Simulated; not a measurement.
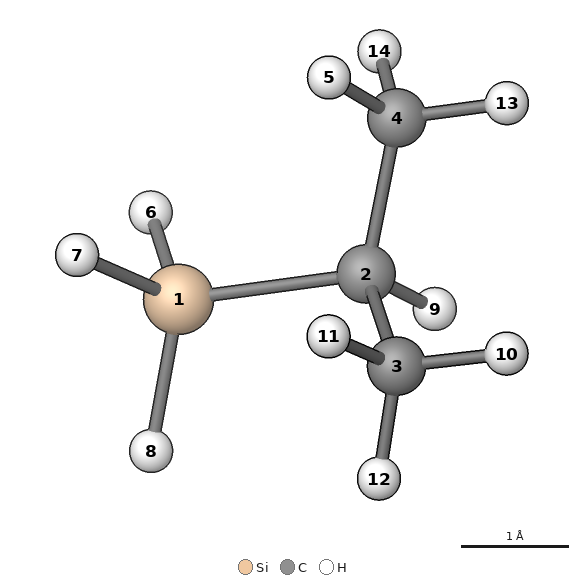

Numbered structure. Computed geometry: PBE0-D4/def2-TZVP optimisation. No frequency run is at hand to confirm it as a minimum.

Describe the coordination of atom 1.

Si1 has 4 neighbours (C2 at 1.88, H6 at 1.49, H7 at 1.49, H8 at 1.49 Å); the arrangement is tetrahedral.

What is the geometry at C3?

C3 has 4 neighbours (C2 at 1.53, H10 at 1.09, H11 at 1.09, H12 at 1.09 Å); the arrangement is tetrahedral.

What is the geometry at C2?

C2 has 4 neighbours (Si1 at 1.88, C3 at 1.53, C4 at 1.53, H9 at 1.10 Å); the arrangement is tetrahedral.

A run of the PBE0-D4/def2-TZVP calculation behind this (14 atoms in its input) needed 50 s (wall time) on 4 threads of Arm Neoverse V2. The host was shared, so the time is rough. The program was a development build.
